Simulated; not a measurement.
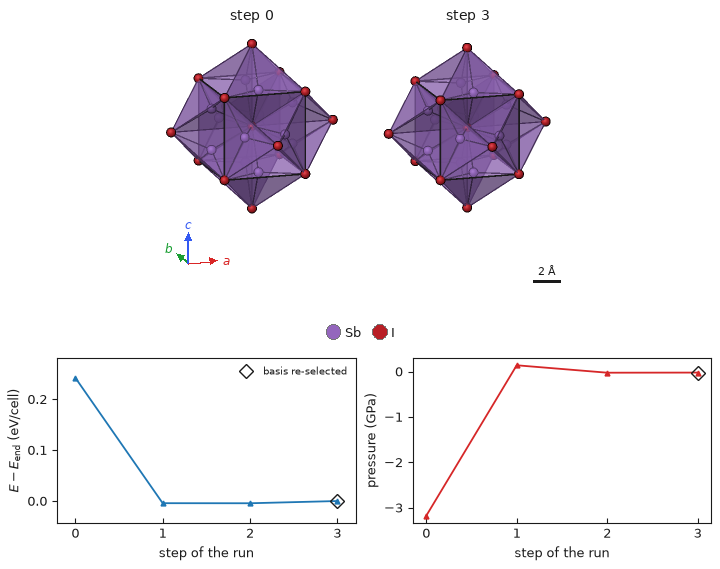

First and last geometry of a relaxation of solid Sb₃I (built on the A15_223 type), with the history of the run. Style: polyhedral. Shown: the cell of the calculation, slightly off an axis.

Level of theory: DFT PBE, scalar-relativistic, plane waves, PAW; settings changed.

The input:
```yaml
crystal:
  lattice:
    - [6.3937178527, 0.0, 0.0]
    - [0.0, 6.3937178527, 0.0]
    - [0.0, 0.0, 6.3937178527]
  atoms:
    - { symbol: Sb, position: [0.0, 0.5, 0.25] }
    - { symbol: Sb, position: [0.0, 0.5, 0.75] }
    - { symbol: Sb, position: [0.25, 0.0, 0.5] }
    - { symbol: Sb, position: [0.75, 0.0, 0.5] }
    - { symbol: Sb, position: [0.5, 0.75, 0.0] }
    - { symbol: Sb, position: [0.5, 0.25, 0.0] }
    - { symbol: I, position: [0.0, 0.0, 0.0] }
    - { symbol: I, position: [0.5, 0.5, 0.5] }
basis:
  ecutwfc: 420
kpoints:
  mp_grid: { grid: [6, 6, 6] }
hamiltonian:
  xc: pbe
scf:
  occupations: { method: gaussian, width: 0.1 }
  algorithm: density_mixing
output:
  forces: true
  eigenvalues: true
  stress: true
relax:
  adjacent_minimum: "off"
  f_tol: 0.01
  max_steps: 80
  cell: { stress_tol: 0.05 }
```

Command:
```bash
dft run input.yaml --threads 1 --pin off --max-ram 2560MiB --backend cpu --events-out ev --progress --plain --runs-dir out
```

What do the curves and the structures tell?

Answer. It converged. After 2 accepted moves (3 points after the start) the energy has fallen by 0.242 eV per cell of the calculation. All forces vanish by symmetry, so only the cell relaxes. Pressure: −3.18 GPa at the start and −0.02 GPa at the end. The SCF was repeated once at an unchanged geometry on a basis and grid sized afresh for the cell, which shifted the energy by 4.4 meV per cell of the calculation at most. No atom moves by more than 0.005 Å relative to the cell. The drawn cell changes as follows: a = b = c 6.394 → 6.207 Å (−2.9 %); the volume changes by −8.5 %. Among the contacts that change: Sb1–I7 3.574 → 3.470 Å. The space group stays Pm-3n (No. 223).

The run behind this (8 atoms in its input) took 59 s on one thread of Intel Xeon 6975P-C (Granite Rapids), with a peak memory of 0.71 GiB. The host was shared with other jobs. The program was a development build.
